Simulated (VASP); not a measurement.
## Ti₂C: geometry relaxation (part 1 of 5)

Ti₂C (12 atoms in the cell), computed with Kohn-Sham DFT of a periodic cell, PBE, VASP PAW PBE potentials, recommended (VASP 6.6.1).

The structure was built on a prototype by a generator; it need not be a known phase. The run did not end well.

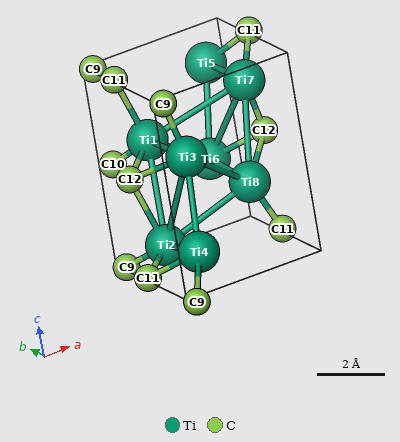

The structure as given in the input (ball-and-stick view of the cell of the calculation, set on other vectors, seen slightly off an axis; atoms are numbered from 1 in the order of the input). An atom can appear more than once, as a periodic image.

**INCAR**
```
PREC = Normal
ENCUT = 520
EDIFF = 1E-5
ISMEAR = 0
SIGMA = 0.15
LREAL = Auto
LASPH = T
NELM = 80
ALGO = Fast
ISIF = 3
LWAVE = F
LCHARG = F
GGA = PE
IBRION = 2
NSW = 110
EDIFFG = -0.03
ISYM = 0
KPAR = 8
```

**KPOINTS**
```
regular mesh
0
Gamma
  8 4 4
```

**POSCAR**
```
Ti2C
1.0
    1.5431705600      0.9255857800      4.8444771400
   -3.1778491100      1.9249796200      9.7045778900
    0.0181656300     -3.6640527200      9.6760854200
Ti C
8 4
Direct
    0.8319028000      0.3295660700      0.3647229100
    0.7528147600      0.3412058500      0.8920874600
    0.7447527100      0.8864410500      0.3521015300
    0.8670441700      0.8364312400      0.8391259900
    0.1805256600      0.1601322400      0.1480681100
    0.2568089700      0.1133429900      0.6236648900
    0.1850444200      0.6630079900      0.1533328900
    0.2333000800      0.6024644300      0.6623067900
    0.9708558600      0.0255699800      0.0185112900
    0.9827411100      0.0463311000      0.5009947700
    0.0505052200      0.4943118400      0.9727615700
    0.0692792800      0.4784934800      0.4778776800
```

Run on 8 threads of Intel Xeon (Emerald Rapids), 360 GiB of memory available, shared host.

Launch command:
```bash
cat potpaw_PBE.64/Ti_sv/POTCAR potpaw_PBE.64/C/POTCAR > POTCAR
mpirun -np 8 vasp_std > vasp.out
```

**OSZICAR**
```
N       E                     dE             d eps       ncg     rms          rms(c)
DAV:   1     0.166923651476E+04    0.16692E+04   -0.54695E+04  9112   0.204E+03
DAV:   2     0.156148075400E+03   -0.15131E+04   -0.14771E+04  9112   0.645E+02
DAV:   3    -0.960695014731E+02   -0.25222E+03   -0.24466E+03 13961   0.221E+02
DAV:   4    -0.129358056125E+03   -0.33289E+02   -0.32746E+02 13472   0.739E+01
DAV:   5    -0.132210351477E+03   -0.28523E+01   -0.28418E+01 14368   0.188E+01    0.464E+01
RMM:   6    -0.996570760993E+02    0.32553E+02   -0.23528E+02 12784   0.557E+01    0.105E+01
RMM:   7    -0.990861291493E+02    0.57095E+00   -0.16775E+01 12091   0.181E+01    0.841E+00
RMM:   8    -0.995087069788E+02   -0.42258E+00   -0.84805E+00 13549   0.956E+00    0.632E+00
RMM:   9    -0.996072744214E+02   -0.98567E-01   -0.27295E+00 13704   0.712E+00    0.262E+00
RMM:  10    -0.997425029581E+02   -0.13523E+00   -0.17023E+00 15510   0.441E+00    0.140E+00
RMM:  11    -0.997854600580E+02   -0.42957E-01   -0.80759E-01 15746   0.272E+00    0.102E+00
RMM:  12    -0.998306824710E+02   -0.45222E-01   -0.46889E-01 16366   0.191E+00    0.725E-01
RMM:  13    -0.998423151923E+02   -0.11633E-01   -0.16985E-01 16080   0.143E+00    0.289E-01
RMM:  14    -0.998526631261E+02   -0.10348E-01   -0.13018E-01 16293   0.997E-01    0.173E-01
RMM:  15    -0.998579858013E+02   -0.53227E-02   -0.60747E-02 16064   0.749E-01    0.991E-02
RMM:  16    -0.998621699339E+02   -0.41841E-02   -0.45468E-02 15962   0.581E-01    0.640E-02
RMM:  17    -0.998641938621E+02   -0.20239E-02   -0.22660E-02 16152   0.477E-01    0.350E-02
RMM:  18    -0.998660063885E+02   -0.18125E-02   -0.19445E-02 15504   0.387E-01    0.251E-02
RMM:  19    -0.998670070473E+02   -0.10007E-02   -0.11103E-02 15330   0.327E-01    0.130E-02
RMM:  20    -0.998679003440E+02   -0.89330E-03   -0.96247E-03 15201   0.277E-01    0.153E-02
RMM:  21    -0.998684233405E+02   -0.52300E-03   -0.58349E-03 14845   0.238E-01    0.110E-02
RMM:  22    -0.998688924782E+02   -0.46914E-03   -0.51023E-03 14447   0.205E-01    0.154E-02
RMM:  23    -0.998692701293E+02   -0.37765E-03   -0.38157E-03 14820   0.186E-01    0.490E-02
RMM:  24    -0.998694714575E+02   -0.20133E-03   -0.26870E-03 14727   0.162E-01    0.324E-02
RMM:  25    -0.998696480546E+02   -0.17660E-03   -0.21336E-03 14462   0.141E-01    0.217E-02
RMM:  26    -0.998697768235E+02   -0.12877E-03   -0.15751E-03 15007   0.127E-01    0.350E-03
RMM:  27    -0.998698883410E+02   -0.11152E-03   -0.12483E-03 12989   0.108E-01    0.417E-03
RMM:  28    -0.998699735360E+02   -0.85195E-04   -0.96171E-04 13439   0.965E-02    0.369E-03
RMM:  29    -0.998700425914E+02   -0.69055E-04   -0.78157E-04 12966   0.854E-02    0.350E-03
RMM:  30    -0.998700964590E+02   -0.53868E-04   -0.61136E-04 12738   0.763E-02    0.460E-03
RMM:  31    -0.998701401760E+02   -0.43717E-04   -0.50253E-04 13061   0.697E-02    0.397E-03
RMM:  32    -0.998701754288E+02   -0.35253E-04   -0.40423E-04 12415   0.623E-02    0.444E-03
RMM:  33    -0.998702043424E+02   -0.28914E-04   -0.33289E-04 12121   0.567E-02    0.530E-03
RMM:  34    -0.998702277349E+02   -0.23393E-04   -0.27018E-04 12113   0.517E-02    0.679E-03
RMM:  35    -0.998702472291E+02   -0.19494E-04   -0.22788E-04 11643   0.468E-02    0.732E-03
RMM:  36    -0.998702628740E+02   -0.15645E-04   -0.18578E-04 11081   0.427E-02    0.811E-03
RMM:  37    -0.998702769322E+02   -0.14058E-04   -0.16308E-04 11236   0.395E-02    0.103E-02
RMM:  38    -0.998702882380E+02   -0.11306E-04   -0.13431E-04 10516   0.360E-02    0.122E-02
RMM:  39    -0.998702974765E+02   -0.92386E-05   -0.11462E-04  9428   0.325E-02    0.129E-02
RMM:  40    -0.998703048764E+02   -0.73998E-05   -0.95444E-05  8872   0.296E-02
   1 F= -.99870305E+02 E0= -.99820716E+02  d E =-.998703E+02
       N       E                     dE             d eps       ncg     rms          rms(c)
DAV:   1    -0.359585278883E+02    0.63912E+02   -0.42283E+03 12265   0.592E+02    0.491E+01
RMM:   2    -0.737031642652E+02   -0.37745E+02   -0.99485E+02 12479   0.193E+02    0.264E+01
RMM:   3    -0.975793277802E+02   -0.23876E+02   -0.39233E+02 13798   0.926E+01    0.178E+01
RMM:   4    -0.102575969558E+03   -0.49966E+01   -0.13795E+02 15794   0.480E+01    0.149E+01
RMM:   5    -0.100784110320E+03    0.17919E+01   -0.46064E+01 16269   0.265E+01    0.122E+01
RMM:   6    -0.981320023372E+02    0.26521E+01   -0.30180E+01 15641   0.210E+01    0.666E+00
RMM:   7    -0.993715800370E+02   -0.12396E+01   -0.17216E+01 15827   0.153E+01    0.432E+00
RMM:   8    -0.999040962664E+02   -0.53252E+00   -0.78566E+00 16349   0.125E+01    0.328E+00
RMM:   9    -0.100211924656E+03   -0.30783E+00   -0.88810E+00 16038   0.122E+01    0.228E+00
RMM:  10    -0.100534029070E+03   -0.32210E+00   -0.47542E+00 16258   0.927E+00    0.192E+00
RMM:  11    -0.100816502261E+03   -0.28247E+00   -0.39617E+00 16185   0.794E+00    0.129E+00
RMM:  12    -0.101025643829E+03   -0.20914E+00   -0.24782E+00 16357   0.687E+00    0.952E-01
RMM:  13    -0.101291352419E+03   -0.26571E+00   -0.28300E+00 16167   0.663E+00    0.113E+00
RMM:  14    -0.101392062498E+03   -0.10071E+00   -0.16202E+00 15691   0.552E+00    0.396E-01
RMM:  15    -0.101538151110E+03   -0.14609E+00   -0.16686E+00 16238   0.478E+00    0.226E-01
RMM:  16    -0.101627478635E+03   -0.89328E-01   -0.10233E+00 16366   0.423E+00    0.298E-01
RMM:  17    -0.101720110851E+03   -0.92632E-01   -0.10392E+00 16293   0.375E+00    0.353E-01
RMM:  18    -0.101787375097E+03   -0.67264E-01   -0.74807E-01 16226   0.339E+00    0.612E-01
RMM:  19    -0.101841193636E+03   -0.53819E-01   -0.68062E-01 15995   0.315E+00    0.173E-01
RMM:  20    -0.101888593276E+03   -0.47400E-01   -0.54547E-01 16209   0.275E+00    0.136E-01
RMM:  21    -0.101928115631E+03   -0.39522E-01   -0.45195E-01 16067   0.243E+00    0.156E-01
RMM:  22    -0.101961515192E+03   -0.33400E-01   -0.37753E-01 15761   0.219E+00    0.270E-01
RMM:  23    -0.101989270012E+03   -0.27755E-01   -0.31803E-01 15371   0.196E+00    0.261E-01
RMM:  24    -0.102012433528E+03   -0.23164E-01   -0.26593E-01 15204   0.176E+00    0.294E-01
RMM:  25    -0.102032025021E+03   -0.19591E-01   -0.22485E-01 14713   0.159E+00    0.319E-01
RMM:  26    -0.102047614479E+03   -0.15589E-01   -0.19099E-01 15629   0.149E+00    0.177E-01
RMM:  27    -0.102061394599E+03   -0.13780E-01   -0.16136E-01 15863   0.133E+00    0.144E-01
RMM:  28    -0.102073476140E+03   -0.12082E-01   -0.13850E-01 15801   0.119E+00    0.179E-01
RMM:  29    -0.102083261177E+03   -0.97850E-02   -0.11362E-01 14970   0.107E+00    0.164E-01
RMM:  30    -0.102091789973E+03   -0.85288E-02   -0.96985E-02 15281   0.974E-01    0.237E-01
RMM:  31    -0.102098969668E+03   -0.71797E-02   -0.82548E-02 15335   0.877E-01    0.248E-01
RMM:  32    -0.102105027497E+03   -0.60578E-02   -0.68874E-02 15249   0.789E-01    0.280E-01
RMM:  33    -0.102110133580E+03   -0.51061E-02   -0.58957E-02 14337   0.708E-01    0.287E-01
RMM:  34    -0.102114462375E+03   -0.43288E-02   -0.49600E-02 13796   0.639E-01    0.302E-01
RMM:  35    -0.102118180060E+03   -0.37177E-02   -0.42438E-02 13889   0.578E-01    0.317E-01
RMM:  36    -0.102121301960E+03   -0.31219E-02   -0.35864E-02 13872   0.524E-01    0.317E-01
RMM:  37    -0.102123966413E+03   -0.26645E-02   -0.30591E-02 14281   0.476E-01    0.328E-01
RMM:  38    -0.102126265530E+03   -0.22991E-02   -0.26000E-02 13262   0.429E-01    0.340E-01
RMM:  39    -0.102128211858E+03   -0.19463E-02   -0.22171E-02 13403   0.390E-01    0.349E-01
RMM:  40    -0.102129857176E+03   -0.16453E-02   -0.18983E-02 13281   0.354E-01    0.353E-01
RMM:  41    -0.102131235970E+03   -0.13788E-02   -0.16125E-02 13523   0.323E-01    0.354E-01
RMM:  42    -0.102132360706E+03   -0.11247E-02   -0.13989E-02 14179   0.298E-01    0.339E-01
RMM:  43    -0.102133445351E+03   -0.10846E-02   -0.11813E-02 12986   0.267E-01    0.353E-01
RMM:  44    -0.102134362088E+03   -0.91674E-03   -0.10283E-02 13112   0.243E-01    0.359E-01
RMM:  45    -0.102135145470E+03   -0.78338E-03   -0.87076E-03 12448   0.221E-01    0.367E-01
RMM:  46    -0.102135809100E+03   -0.66363E-03   -0.75946E-03 12618   0.202E-01    0.370E-01
RMM:  47    -0.102136347941E+03   -0.53884E-03   -0.64623E-03 13082   0.186E-01    0.368E-01
RMM:  48    -0.102136846905E+03   -0.49896E-03   -0.56487E-03 12784   0.169E-01    0.372E-01
RMM:  49    -0.102137267574E+03   -0.42067E-03   -0.48288E-03 12378   0.154E-01    0.374E-01
RMM:  50    -0.102137598805E+03   -0.33123E-03   -0.42548E-03 13323   0.144E-01    0.368E-01
RMM:  51    -0.102137849395E+03   -0.25059E-03   -0.36469E-03 13924   0.135E-01    0.358E-01
RMM:  52    -0.102138066722E+03   -0.21733E-03   -0.31901E-03 12777   0.122E-01    0.349E-01
RMM:  53    -0.102138320647E+03   -0.25393E-03   -0.27700E-03 12808   0.110E-01    0.353E-01
RMM:  54    -0.102138521906E+03   -0.20126E-03   -0.24484E-03 12681   0.102E-01    0.351E-01
RMM:  55    -0.102138709913E+03   -0.18801E-03   -0.21095E-03 12750   0.940E-02    0.352E-01
RMM:  56    -0.102138857595E+03   -0.14768E-03   -0.19032E-03 13000   0.882E-02    0.348E-01
RMM:  57    -0.102139054442E+03   -0.19685E-03   -0.16466E-03 12615   0.819E-02    0.357E-01
RMM:  58    -0.102139199706E+03   -0.14526E-03   -0.14981E-03 12327   0.748E-02    0.359E-01
RMM:  59    -0.102139293826E+03   -0.94120E-04   -0.12627E-03 11736   0.685E-02    0.357E-01
RMM:  60    -0.102139402850E+03   -0.10902E-03   -0.11531E-03 11518   0.631E-02    0.359E-01
RMM:  61    -0.102139488969E+03   -0.86119E-04   -0.99684E-04 11614   0.589E-02    0.359E-01
RMM:  62    -0.102139787608E+03   -0.29864E-03   -0.10284E-03 15231   0.118E-01    0.432E-01
RMM:  63    -0.102139773092E+03    0.14516E-04   -0.94060E-04 12343   0.620E-02    0.411E-01
RMM:  64    -0.102139706451E+03    0.66642E-04   -0.73484E-04 11817   0.576E-02    0.390E-01
RMM:  65    -0.102139712026E+03   -0.55757E-05   -0.62431E-04  9955   0.475E-02    0.382E-01
RMM:  66    -0.102139720736E+03   -0.87092E-05   -0.56475E-04 11027   0.446E-02    0.373E-01
RMM:  67    -0.102139674307E+03    0.46429E-04   -0.89565E-04 14385   0.120E-01    0.300E-01
RMM:  68    -0.102139826510E+03   -0.15220E-03   -0.84681E-04 11684   0.540E-02    0.313E-01
RMM:  69    -0.102139902423E+03   -0.75912E-04   -0.43622E-04  9750   0.407E-02    0.319E-01
RMM:  70    -0.102140153784E+03   -0.25136E-03   -0.72272E-04 11094   0.470E-02    0.339E-01
RMM:  71    -0.102140197005E+03   -0.43221E-04   -0.40960E-04  8788   0.337E-02    0.343E-01
RMM:  72    -0.102140132139E+03    0.64866E-04   -0.32584E-04  8936   0.309E-02    0.340E-01
RMM:  73    -0.102140146641E+03   -0.14502E-04   -0.30186E-04  7781   0.253E-02    0.340E-01
RMM:  74    -0.102140177372E+03   -0.30731E-04   -0.26380E-04  8043   0.243E-02    0.341E-01
RMM:  75    -0.102140231820E+03   -0.54448E-04   -0.26326E-04  8104   0.284E-02    0.347E-01
RMM:  76    -0.102140248339E+03   -0.16519E-04   -0.22111E-04  7073   0.206E-02    0.347E-01
RMM:  77    -0.102140345110E+03   -0.96771E-04   -0.25549E-04 10295   0.392E-02    0.345E-01
RMM:  78    -0.102140357360E+03   -0.12250E-04   -0.20144E-04  7587   0.297E-02    0.348E-01
RMM:  79    -0.102140375662E+03   -0.18303E-04   -0.21483E-04  7511   0.206E-02    0.350E-01
RMM:  80    -0.102140400395E+03   -0.24733E-04   -0.16124E-04  7020   0.181E-02
   2 F= -.10214040E+03 E0= -.10207738E+03  d E =-.227010E+01
       N       E                     dE             d eps       ncg     rms          rms(c)
DAV:   1    -0.856307325918E+02    0.16510E+02   -0.14780E+03 10564   0.358E+02    0.227E+01
RMM:   2    -0.987619889251E+02   -0.13131E+02   -0.20960E+02 10835   0.932E+01    0.995E+00
RMM:   3    -0.102606676681E+03   -0.38447E+01   -0.62128E+01 14466   0.388E+01    0.556E+00
RMM:   4    -0.103871843389E+03   -0.12652E+01   -0.16834E+01 16310   0.174E+01    0.469E+00
RMM:   5    -0.103972084138E+03   -0.10024E+00   -0.46346E+00 16242   0.954E+00    0.214E+00
RMM:   6    -0.104182403182E+03   -0.21032E+00   -0.25003E+00 16377   0.605E+00    0.137E+00
RMM:   7    -0.104291365589E+03   -0.10896E+00   -0.12927E+00 16378   0.461E+00    0.830E-01
RMM:   8    -0.104382109453E+03   -0.90744E-01   -0.99307E-01 16364   0.371E+00    0.445E-01
RMM:   9    -0.104438915114E+03   -0.56806E-01   -0.63079E-01 16339   0.302E+00    0.339E-01
RMM:  10    -0.104479694160E+03   -0.40779E-01   -0.45594E-01 16339   0.254E+00    0.254E-01
RMM:  11    -0.104509767889E+03   -0.30074E-01   -0.33252E-01 16370   0.222E+00    0.136E-01
RMM:  12    -0.104531912625E+03   -0.22145E-01   -0.24815E-01 16366   0.190E+00    0.103E-01
RMM:  13    -0.104549143564E+03   -0.17231E-01   -0.19583E-01 16252   0.166E+00    0.750E-02
RMM:  14    -0.104562028043E+03   -0.12884E-01   -0.14572E-01 15628   0.145E+00    0.686E-02
RMM:  15    -0.104572180422E+03   -0.10152E-01   -0.11504E-01 15555   0.128E+00    0.453E-02
RMM:  16    -0.104580086752E+03   -0.79063E-02   -0.90559E-02 15070   0.113E+00    0.441E-02
RMM:  17    -0.104586341754E+03   -0.62550E-02   -0.71514E-02 15275   0.101E+00    0.172E-02
RMM:  18    -0.104591326053E+03   -0.49843E-02   -0.57043E-02 15144   0.895E-01    0.107E-02
RMM:  19    -0.104595326847E+03   -0.40008E-02   -0.45826E-02 14924   0.794E-01    0.259E-02
RMM:  20    -0.104598517665E+03   -0.31908E-02   -0.36674E-02 14050   0.706E-01    0.373E-02
RMM:  21    -0.104601114644E+03   -0.25970E-02   -0.29837E-02 14545   0.632E-01    0.515E-02
RMM:  22    -0.104603184852E+03   -0.20702E-02   -0.23919E-02 13749   0.564E-01    0.584E-02
RMM:  23    -0.104604881308E+03   -0.16965E-02   -0.19589E-02 13792   0.506E-01    0.679E-02
RMM:  24    -0.104606250161E+03   -0.13689E-02   -0.15810E-02 14263   0.455E-01    0.780E-02
RMM:  25    -0.104607376248E+03   -0.11261E-02   -0.13038E-02 13840   0.407E-01    0.842E-02
RMM:  26    -0.104608288946E+03   -0.91270E-03   -0.10560E-02 13848   0.366E-01    0.912E-02
RMM:  27    -0.104609018719E+03   -0.72977E-03   -0.87032E-03 14230   0.331E-01    0.835E-02
RMM:  28    -0.104609614522E+03   -0.59580E-03   -0.71578E-03 14221   0.299E-01    0.732E-02
RMM:  29    -0.104610116358E+03   -0.50184E-03   -0.58769E-03 13756   0.267E-01    0.749E-02
RMM:  30    -0.104610529847E+03   -0.41349E-03   -0.48045E-03 13709   0.240E-01    0.791E-02
RMM:  31    -0.104610863962E+03   -0.33411E-03   -0.39830E-03 13692   0.217E-01    0.764E-02
RMM:  32    -0.104611146269E+03   -0.28231E-03   -0.32964E-03 13868   0.196E-01    0.788E-02
RMM:  33    -0.104611380797E+03   -0.23453E-03   -0.27408E-03 13097   0.176E-01    0.810E-02
RMM:  34    -0.104611572148E+03   -0.19135E-03   -0.22769E-03 13829   0.160E-01    0.804E-02
RMM:  35    -0.104611734829E+03   -0.16268E-03   -0.18954E-03 12793   0.144E-01    0.828E-02
RMM:  36    -0.104611870098E+03   -0.13527E-03   -0.15685E-03 12939   0.131E-01    0.854E-02
RMM:  37    -0.104611981869E+03   -0.11177E-03   -0.13200E-03 13080   0.119E-01    0.865E-02
RMM:  38    -0.104612069209E+03   -0.87340E-04   -0.11127E-03 13596   0.109E-01    0.821E-02
RMM:  39    -0.104612148830E+03   -0.79621E-04   -0.91767E-04 13031   0.984E-02    0.844E-02
RMM:  40    -0.104612214825E+03   -0.65995E-04   -0.77499E-04 12659   0.897E-02    0.854E-02
RMM:  41    -0.104612269383E+03   -0.54558E-04   -0.64954E-04 12602   0.820E-02    0.862E-02
RMM:  42    -0.104612314409E+03   -0.45026E-04   -0.54779E-04 12999   0.751E-02    0.857E-02
RMM:  43    -0.104612353289E+03   -0.38880E-04   -0.46659E-04 12508   0.687E-02    0.864E-02
RMM:  44    -0.104612385658E+03   -0.32369E-04   -0.39335E-04 12459   0.631E-02    0.866E-02
RMM:  45    -0.104612415105E+03   -0.29447E-04   -0.33521E-04 12020   0.578E-02    0.880E-02
RMM:  46    -0.104612439531E+03   -0.24426E-04   -0.28620E-04 12168   0.536E-02    0.887E-02
RMM:  47    -0.104612461803E+03   -0.22271E-04   -0.24678E-04 12211   0.494E-02    0.904E-02
RMM:  48    -0.104612478891E+03   -0.17088E-04   -0.21004E-04 11203   0.453E-02    0.908E-02
RMM:  49    -0.104612493486E+03   -0.14596E-04   -0.17943E-04 10909   0.417E-02    0.913E-02
RMM:  50    -0.104612505713E+03   -0.12226E-04   -0.15434E-04 10461   0.385E-02    0.917E-02
RMM:  51    -0.104612516654E+03   -0.10942E-04   -0.13412E-04 10012   0.355E-02    0.922E-02
RMM:  52    -0.104612525003E+03   -0.83485E-05   -0.11333E-04  9451   0.330E-02    0.924E-02
RMM:  53    -0.104612532566E+03   -0.75634E-05   -0.10059E-04  9089   0.304E-02    0.927E-02
RMM:  54    -0.104612538933E+03   -0.63672E-05   -0.85054E-05  8582   0.283E-02
   3 F= -.10461254E+03 E0= -.10455930E+03  d E =-.474223E+01
       N       E                     dE             d eps       ncg     rms          rms(c)
DAV:   1    -0.104607444225E+03    0.50883E-02   -0.11586E+00 10980   0.117E+01    0.631E-01
RMM:   2    -0.104619887889E+03   -0.12444E-01   -0.21197E-01 10933   0.289E+00    0.285E-01
RMM:   3    -0.104623025972E+03   -0.31381E-02   -0.49186E-02 15299   0.118E+00    0.197E-01
RMM:   4    -0.104623114162E+03   -0.88190E-04   -0.93424E-03 16280   0.487E-01    0.138E-01
RMM:   5    -0.104623033246E+03    0.80915E-04   -0.50090E-03 15716   0.302E-01    0.712E-02
RMM:   6    -0.104623278051E+03   -0.24480E-03   -0.35609E-03 16309   0.231E-01    0.500E-02
RMM:   7    -0.104623392758E+03   -0.11471E-03   -0.19091E-03 15735   0.177E-01    0.204E-02
RMM:   8    -0.104623530387E+03   -0.13763E-03   -0.15299E-03 15196   0.145E-01    0.178E-02
RMM:   9    -0.104623599922E+03   -0.69535E-04   -0.81060E-04 15173   0.120E-01    0.138E-02
RMM:  10    -0.104623662883E+03   -0.62961E-04   -0.70479E-04 14792   0.104E-01    0.839E-03
RMM:  11    -0.104623705483E+03   -0.42600E-04   -0.47052E-04 14495   0.900E-02    0.615E-03
RMM:  12    -0.104623737644E+03   -0.32161E-04   -0.36749E-04 13938   0.790E-02    0.322E-03
RMM:  13    -0.104623761918E+03   -0.24274E-04   -0.28093E-04 13954   0.702E-02    0.259E-03
RMM:  14    -0.104623780519E+03   -0.18600E-04   -0.21572E-04 13529   0.624E-02    0.238E-03
RMM:  15    -0.104623795230E+03   -0.14711E-04   -0.17388E-04 13625   0.563E-02    0.210E-03
RMM:  16    -0.104623806476E+03   -0.11246E-04   -0.13379E-04 13155   0.507E-02    0.118E-03
RMM:  17    -0.104623815591E+03   -0.91146E-05   -0.11241E-04 12826   0.463E-02    0.109E-03
RMM:  18    -0.104623822616E+03   -0.70255E-05   -0.87774E-05 12460   0.421E-02
   4 F= -.10462382E+03 E0= -.10457069E+03  d E =-.475352E+01
```

The PBE cell relaxation behind this (12 atoms in its input) was stopped at its time limit after 56 min of wall time on 8 MPI ranks of Intel Xeon Platinum 8559C (Emerald Rapids). The machine was shared, so the time is rough.
